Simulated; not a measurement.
# The atoms of 67SiO₂–33BaO (mol %) glass

A 67SiO₂–33BaO (mol %) glass at 3.58 g/cm³. The cell comes from a melt at 4000 K, run with the pair potential of Pedone and co-workers (2006) and cooled to 300 K at 50 K/ps. After that the atoms were relaxed with RPBE in the fixed cell. At this density RPBE finds a pressure of 2.4 GPa: the cell would rather grow. The frame is the periodic cell; solids at its faces reach over the edge.

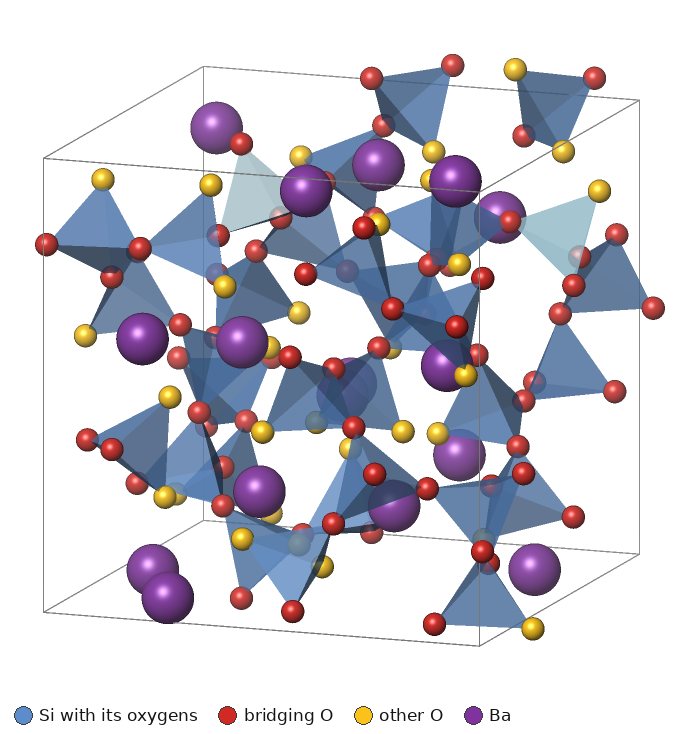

Each solid has a Si atom inside and that atom's oxygens at its corners. 50 of the 82 oxygens (red) bridge: they belong to two or more such atoms. The other 32 (yellow) don't. Neighbouring polyhedra share one corner each, never an edge. From a yellow oxygen the nearest Ba is 2.6 Å away on average, from a red one 3.3 Å: Ba sits where the network is cut.

Unless a measurement is named, the values are calculated.

Run time: 4.4 min on 4 threads of Arm Neoverse V2, shared host (relaxation of atoms, RPBE, Ba16Si33O82, 131 atoms, k-mesh 1×1×1, cutoff 420 eV).
